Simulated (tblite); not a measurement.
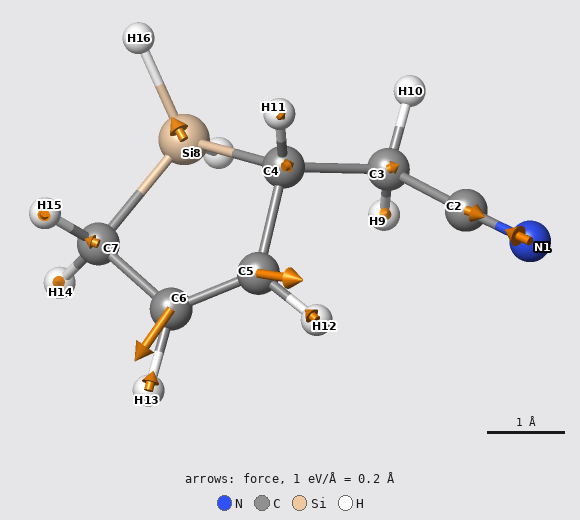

Starting geometry of C6H9NSi with the computed forces as orange arrows. A ball-and-stick model, seen from a free direction.

Theory: tblite, GFN2-xTB geometry optimisation, gas phase. 

Is this structure relaxed? If not, where do the atoms go?

Answer. It isn't relaxed: the largest force vector, on a C atom, is 4.21 eV/Å. The final displacements have little in common with the starting forces (cosine between the two patterns 0.12). An H atom moves most after the best rigid fit: 0.54 Å. Largest moves by element: H 0.54 Å, Si 0.21 Å, C 0.16 Å, N 0.15 Å. Among the contacts that change: C–H 1.136 → 1.081 Å, C–Si 1.871 → 1.920 Å, C–C 1.278 → 1.321 Å, C–C 1.468 → 1.501 Å. Bond angles that change, for instance: H–C–H 113.1° → 106.0°, C–C–H 113.3° → 107.4°, C–C–H 114.5° → 108.8°. Among other motions, torsion angles change about C–Si by about 20°. The energy falls by 46.7 kJ/mol in 111 geometry steps. The run took 0.8 s on 1 thread of Arm Neoverse V1, with other jobs on the host.
